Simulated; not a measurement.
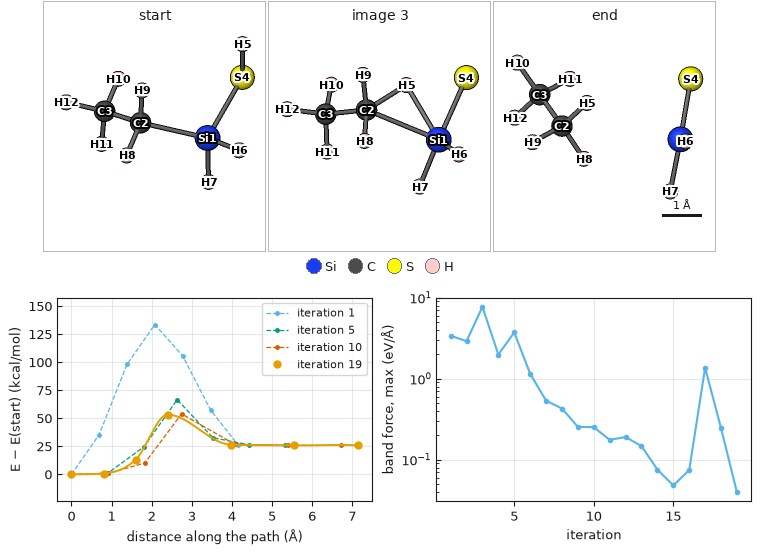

A nudged-elastic-band calculation for C2H8SSi. Images are numbered from 0 (start) to 6 (end). The plot follows the band through its iterations. The picture is a ball-and-stick view, seen at a tilt.

All numbers below come from an electronic-structure code, RKS PBE0-D4/def2-SVP. Set-up: 5 movable images; climbing image.

Judge this run.

The run is converged, with reservations. The band converged in 19 iterations. The largest component of the band force went from 3.4 to 0.04 eV/Å. The climbing image converged on the top of the path. Its curvatures weren't checked. The largest force component is 0.25 eV/Å at the start and 0.27 eV/Å at the end; an end with forces this large is no minimum, and the barrier measured from it can be far off. The first iteration put the highest image at 133.7 kcal/mol. The highest point, image 3, lies 53.3 kcal/mol above the start and 27.4 kcal/mol above the end; the end is at +26.0 kcal/mol relative to the start.

The run took 2.4 min on 4 threads of Arm Neoverse V2 (shared host).
